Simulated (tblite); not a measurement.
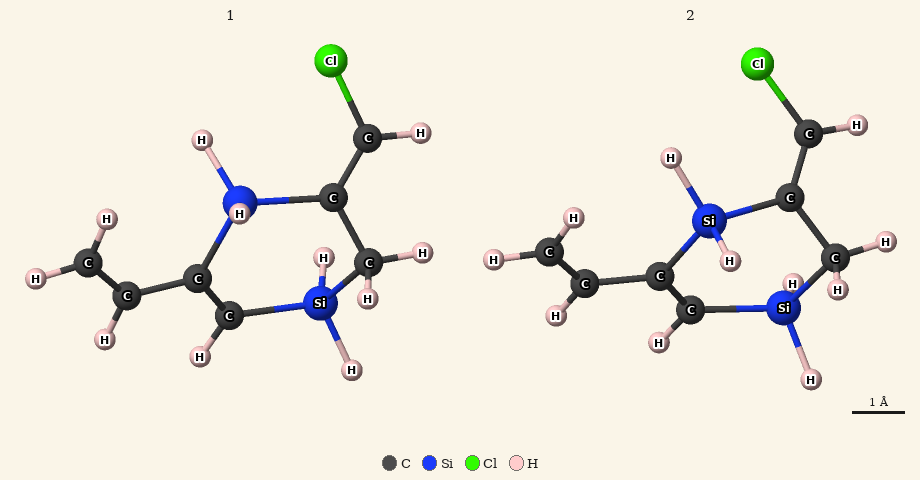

Two geometries of C7H11ClSi2, drawn at one scale. One is the start of a relaxation, the other its converged end. Style: ball-and-stick. Shown at a tilt.

All numbers below come from tblite 0.8.0, GFN2-xTB geometry optimisation, gas phase. 

Which geometry has the lower energy?

Structure 1 is the relaxed one. The largest moves after the best rigid fit, 1.10 Å, are those of H atoms. By element the largest moves are H 1.10 Å, Cl 0.70 Å, Si 0.49 Å, C 0.46 Å. Among the contacts that change: Si–Si 3.323 → 3.476 Å, C–Si 1.851 → 1.907 Å, C–Si 1.837 → 1.890 Å, C–C 1.295 → 1.346 Å. Bond angles that change, for instance: C–Si–C 114.2° → 105.7°, Cl–C–H 120.1° → 112.7°, C–C–H 118.4° → 124.4°. Among other motions, torsion angles change about C–Si by about 35°, C–Si by about 30°, C–Si by about 25°. After 149 geometry steps the energy has fallen by 11.6 kcal/mol. The run took 1.6 s on 1 thread of Arm Neoverse V2, on a shared host.
